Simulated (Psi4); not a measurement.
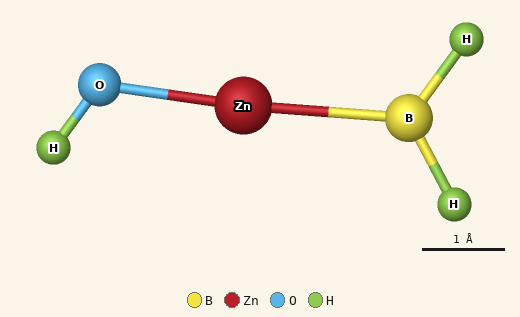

Fig. 1: The input geometry (ball-and-stick view, seen on its broad side). Sticks mark near contacts.

# Run report: ZnBH3O, single-point calculation

ZnBH3O, SMILES [BH2][Zn][OH], computed with TPSSh/cc-pVTZ, RKS (Psi4 1.11).

The geometry comes from this level: PBE0-D4/def2-TZVP.

### The input (calc.in)
```
memory 1.6 GB

molecule m {
  B     -1.105600     0.409400    -0.906500
  Zn     0.421100    -0.026500     0.368400
  O      1.765400    -0.289800     1.510000
  H     -1.663900    -0.437200    -1.543000
  H     -1.498500     1.529200    -1.064800
  H      2.081400    -1.185100     1.636000
  symmetry c1
}

set basis cc-pVTZ
set scf_type df
set scf_initial_accelerator none

E, wfn = energy("tpssh", return_wfn=True)
print_variables()
```

Run on 1 thread of Intel Xeon @ 2.90GHz (Ice Lake), 64 GiB of memory available, shared host.

Launched with:
```bash
psi4 calc.in calc.out -n 1
```

### What the program printed
```
Psi4 1.11 release

   => Loading Basis Set <=

    Name: CC-PVTZ
    Role: ORBITAL
    Keyword: BASIS

         ---------------------------------------------------------
                                   SCF
                              RKS Reference
                        1 Threads,   1525 MiB Core
         ---------------------------------------------------------

  ==> Geometry <==

    Molecular point group: c1
    Full point group: C1

    Geometry (in Angstrom), charge = 0, multiplicity = 1:

       Center              X                  Y                   Z               Mass
    ------------   -----------------  -----------------  -----------------  -----------------
         B           -1.551513659966     0.429793060000    -1.297578270154    11.009305360000
         ZN          -0.024813659966    -0.006106940000    -0.022678270154    63.929142010000
         O            1.319486340034    -0.269406940000     1.118921729846    15.994914619570
         H           -2.109813659966    -0.416806940000    -1.934078270154     1.007825032230
         H           -1.944413659966     1.549593060000    -1.455878270154     1.007825032230
         H            1.635486340034    -1.164706940000     1.244921729846     1.007825032230

  Running in c1 symmetry.

  Rotational constants: A =      6.13414  B =      0.14551  C =      0.14213 [cm^-1]
  Rotational constants: A = 183896.76859  B =   4362.17352  C =   4261.09767 [MHz]
  Nuclear repulsion =  145.275220650262696

  Charge       = 0
  Multiplicity = 1
  Electrons    = 46
  Nalpha       = 23
  Nbeta        = 23

  ==> Algorithm <==

  SCF Algorithm Type is DF.
  DIIS enabled.
  MOM disabled.
  Fractional occupation disabled.
  Guess Type is SAD.
  Energy threshold   = 1.00e-06
  Density threshold  = 1.00e-06
  Integral threshold = 1.00e-12

  ==> Primary Basis <==

  Basis Set: CC-PVTZ
    Blend: CC-PVTZ
    Number of shells: 58
    Number of basis functions: 170
    Number of Cartesian functions: 199
    Spherical Harmonics?: true
    Max angular momentum: 4

  ==> DFT Potential <==

   => LibXC <=

    Version 7.1.2

   => Composite Functional: TPSSH <=

    TPSSh Hyb-GGA Exchange-Correlation Functional

    Deriv               =              1
    GGA                 =           TRUE
    Meta                =           TRUE

    Exchange Hybrid     =           TRUE
    MP2 Hybrid          =          FALSE

   => Exchange Functionals <=

    0.9000   Tao, Perdew, Staroverov & Scuseria

   => Exact (HF) Exchange <=

    0.1000               HF

   => Correlation Functionals <=

    1.0000   Tao, Perdew, Staroverov & Scuseria

   => LibXC Density Thresholds  <==

    XC_HYB_MGGA_XC_TPSSH:  1.00E-15

   => Molecular Quadrature <=

    Radial Scheme          =       TREUTLER
    Pruning Scheme         =           NONE
    Nuclear Scheme         =       TREUTLER

    Blocking Scheme        =         OCTREE
    BS radius alpha        =              1
    Pruning alpha          =              1
    Radial Points          =             75
    Spherical Points       =            302
    Total Points           =         131319
    Total Blocks           =           1046
    Max Points             =            256
    Max Functions          =            170
    Weights Tolerance      =       1.00E-15

   => Loading Basis Set <=

    Name: (CC-PVTZ AUX)
    Role: JKFIT
    Keyword: DF_BASIS_SCF

  ==> Integral Setup <==

  DFHelper Memory: AOs need 0.117 GiB; user supplied 0.117 GiB.
  SCF_SUBTYPE=INCORE selected. In-core MEM_DF algorithm will be used.
  Using in-core AOs.

  ==> MemDFJK: Density-Fitted J/K Matrices <==

    J tasked:                   Yes
    K tasked:                   Yes
    wK tasked:                   No
    Memory [MiB]:               119
    Algorithm:                 Core
    Schwarz Cutoff:           1E-12
    Mask sparsity (%):       3.8754
    Fitting Condition:        1E-10

   => Auxiliary Basis Set <=

  Basis Set: (CC-PVTZ AUX)
    Blend: CC-PVTZ-JKFIT + DEF2-UNIVERSAL-JKFIT
    Number of shells: 138
    Number of basis functions: 512
    Number of Cartesian functions: 674
    Spherical Harmonics?: true
    Max angular momentum: 6

  Cached 50.0% of DFT collocation blocks in 0.554 [GiB].

  Minimum eigenvalue in the overlap matrix is 3.3475735000E-04.
  Reciprocal condition number of the overlap matrix is 5.6736957917E-05.
    Using symmetric orthogonalization.

  ==> Pre-Iterations <==

  SCF Guess: Superposition of Atomic Densities via on-the-fly atomic UHF (no occupation information).

   -------------------------
    Irrep   Nso     Nmo
   -------------------------
     A        170     170
   -------------------------
    Total     170     170
   -------------------------

  ==> Iterations <==

                           Total Energy        Delta E     RMS |[F,P]|

   @DF-RKS iter SAD: -1878.10423686178615   -1.87810e+03   0.00000e+00
   @DF-RKS iter   1: -1878.54598802927262   -4.41751e-01   2.64258e-02 DIIS
   @DF-RKS iter   2: -1831.31379772619903    4.72322e+01   5.70015e-02 DIIS
   @DF-RKS iter   3: -1875.59196766941704   -4.42782e+01   2.38031e-02 DIIS
   @DF-RKS iter   4: -1880.35587282059464   -4.76391e+00   1.34698e-02 DIIS
   @DF-RKS iter   5: -1878.01583798726256    2.34003e+00   1.25510e-02 DIIS
   @DF-RKS iter   6: -1881.08238014793596   -3.06654e+00   3.77621e-03 DIIS
   @DF-RKS iter   7: -1881.30412770909720   -2.21748e-01   1.24508e-03 DIIS
   @DF-RKS iter   8: -1881.32196909306913   -1.78414e-02   4.36555e-04 DIIS
   @DF-RKS iter   9: -1881.32444657061296   -2.47748e-03   7.01917e-05 DIIS
   @DF-RKS iter  10: -1881.32449087653367   -4.43059e-05   1.17209e-05 DIIS
   @DF-RKS iter  11: -1881.32449213398195   -1.25745e-06   3.14510e-06 DIIS
   @DF-RKS iter  12: -1881.32449223259528   -9.86133e-08   6.85997e-07 DIIS
  Energy and wave function converged.

  ==> Post-Iterations <==

   Electrons on quadrature grid:
      Ntotal   =   45.9999976141 ; deviation = -2.386e-06

    Orbital Energies [Eh]
    ---------------------

    Doubly Occupied:

       1A   -347.002483     2A    -42.033922     3A    -36.984392
       4A    -36.983960     5A    -36.981235     6A    -19.016349
       7A     -6.720783     8A     -4.778359     9A     -3.166552
      10A     -3.166260    11A     -3.160528    12A     -0.918623
      13A     -0.507821    14A     -0.477206    15A     -0.461278
      16A     -0.460200    17A     -0.460103    18A     -0.459428
      19A     -0.395535    20A     -0.338820    21A     -0.297139
      22A     -0.260737    23A     -0.260216

    Virtual:

      24A     -0.106891    25A     -0.017629    26A     -0.005047
      27A      0.028267    28A      0.058421    29A      0.100315
      30A      0.114202    31A      0.132017    32A      0.135726
      33A      0.149523    34A      0.174727    35A      0.203054
      36A      0.218566    37A      0.234898    38A      0.347815
      39A      0.370586    40A      0.395406    41A      0.426470
      42A      0.430026    43A      0.431138    44A      0.462681
      45A      0.496863    46A      0.544040    47A      0.574806
      48A      0.608755    49A      0.647963    50A      0.657762
      51A      0.669100    52A      0.705434    53A      0.739896
      54A      0.746217    55A      0.755950    56A      0.840246
      57A      0.869970    58A      0.899746    59A      0.907785
      60A      0.946847    61A      0.979882    62A      0.991020
      63A      1.061472    64A      1.140471    65A      1.174265
      66A      1.247886    67A      1.320736    68A      1.348996
      69A      1.380716    70A      1.440437    71A      1.456529
      72A      1.606160    73A      1.639353    74A      1.769731
      75A      1.797989    76A      1.817181    77A      1.826537
      78A      1.861351    79A      1.927780    80A      1.935690
      81A      2.004486    82A      2.011828    83A      2.013008
      84A      2.038619    85A      2.049476    86A      2.127002
      87A      2.171811    88A      2.281003    89A      2.562352
      90A      2.578032    91A      2.588408    92A      2.645360
      93A      2.748032    94A      2.840087    95A      2.884098
      96A      2.956836    97A      3.135918    98A      3.277209
      99A      3.353453   100A      3.357285   101A      3.463926
     102A      3.542301   103A      3.579915   104A      3.696234
     105A      3.734198   106A      3.754294   107A      3.780711
     108A      3.845195   109A      3.937200   110A      3.947898
     111A      3.963205   112A      3.964362   113A      3.981403
     114A      3.986702   115A      4.029176   116A      4.080312
     117A      4.094014   118A      4.120195   119A      4.126705
     120A      4.178874   121A      4.223427   122A      4.273823
     123A      4.318049   124A      4.331826   125A      4.366781
     126A      4.456741   127A      4.489585   128A      4.523738
     129A      4.566410   130A      4.781597   131A      4.786997
     132A      4.833742   133A      4.987223   134A      5.060657
     135A      5.065626   136A      5.245172   137A      5.300837
     138A      5.503177   139A      5.605800   140A      6.396111
     141A      6.464544   142A      6.486461   143A      6.618306
     144A      6.750163   145A      6.766118   146A      7.075774
     147A      7.234866   148A      7.956726   149A      9.990083
     150A     10.024548   151A     10.172807   152A     10.324814
     153A     10.695812   154A     11.166119   155A     15.255613
     156A     15.255647   157A     15.264959   158A     15.268001
     159A     15.310024   160A     15.332802   161A     15.475552
     162A     16.055541   163A     16.055573   164A     16.059664
     165A     16.059671   166A     16.061882   167A     16.062119
     168A     16.065626   169A     16.068506   170A     16.078893

    Final Occupation by Irrep:
              A
    DOCC [    23 ]
    NA   [    23 ]
    NB   [    23 ]

  @DF-RKS Final Energy: -1881.32449223259528

   => Energetics <=

    Nuclear Repulsion Energy =            145.2752206502626962
    One-Electron Energy =               -2910.5956312838507074
    Two-Electron Energy =                 960.6234895594541285
    DFT Exchange-Correlation Energy =     -76.6275711584614214
    Empirical Dispersion Energy =           0.0000000000000000
    VV10 Nonlocal Energy =                  0.0000000000000000
    Total Energy =                      -1881.3244922325952757

Computation Completed

Properties will be evaluated at   0.000000,   0.000000,   0.000000 [a0]

Properties computed using the SCF density matrix

 Multipole Moments:

 ------------------------------------------------------------------------------------
     Multipole            Electronic (a.u.)      Nuclear  (a.u.)        Total (a.u.)
 ------------------------------------------------------------------------------------

 L = 1.  Multiply by 2.5417464519 to convert [e a0] to [Debye]
 Dipole X            :          0.3867697           -0.6894257           -0.3026560
 Dipole Y            :          0.0014044           -0.4184217           -0.4170173
 Dipole Z            :          0.3460170           -0.6838927           -0.3378757
 Magnitude           :                                                    0.6161689

 ------------------------------------------------------------------------------------

	total time  =         56 seconds =       0.93 minutes

  Variable Map:
  ----------------------------------------------------------------------------
  "CURRENT ENERGY"              =>   -1881.324492232595
  "CURRENT REFERENCE ENERGY"    =>   -1881.324492232595
  "DD SOLVATION ENERGY"         =>       0.000000000000
  "DFT FUNCTIONAL TOTAL ENERGY" =>   -1881.324492232595
  "DFT TOTAL ENERGY"            =>   -1881.324492232595
  "DFT VV10 ENERGY"             =>       0.000000000000
  "DFT XC ENERGY"               =>     -76.627571158461
  "GRID ELECTRONS ALPHA"        =>      22.999998807069
  "GRID ELECTRONS BETA"         =>      22.999998807069
  "GRID ELECTRONS TOTAL"        =>      45.999997614137
  "NUCLEAR REPULSION ENERGY"    =>     145.275220650263
  "ONE-ELECTRON ENERGY"         =>   -2910.595631283851
  "PCM POLARIZATION ENERGY"     =>       0.000000000000
  "PE ENERGY"                   =>       0.000000000000
  "SCF ITERATION ENERGY"        =>   -1881.324492232595
  "SCF ITERATIONS"              =>      12.000000000000
  "SCF TOTAL ENERGY"            =>   -1881.324492232595
  "TWO-ELECTRON ENERGY"         =>     960.623489559454
  "XC GRID RADIAL POINTS"       =>      75.000000000000
  "XC GRID SPHERICAL POINTS"    =>     302.000000000000
  "XC GRID TOTAL POINTS"        =>  131319.000000000000

  Array Variable Map:
  ----------------------------------------------------------------------------
  "CURRENT DIPOLE"              =>      -0.302656023728 ... -0.337875693652 1 by 3
  "SCF DIPOLE"                  =>      -0.302656023728 ... -0.337875693652 1 by 3
  "SCF TOTAL ENERGIES"          =>   -1878.104236861786 ... -1881.324492232595 1 by 13

    Psi4 run time: 0:00:56.68
```

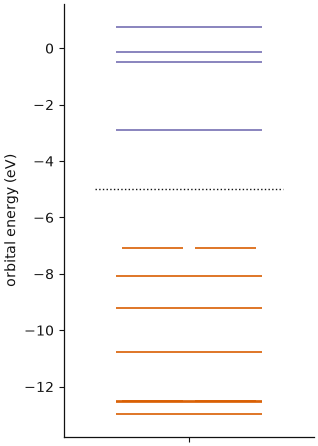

Fig. 2: Orbital energies near the frontier; the dotted line parts filled from empty levels, and levels within 0.02 eV of each other stand side by side. Highest filled −7.08 eV, lowest empty −2.91 eV, 4.17 eV apart.

### Key numbers

```csv
quantity,value
outcome,converged
total energy,−1881.324492 hartree
basis functions,170
HOMO,−7.08 eV
LUMO,−2.91 eV
dipole moment,1.57 D
wall time,58 s
peak memory,1.4 GiB
```
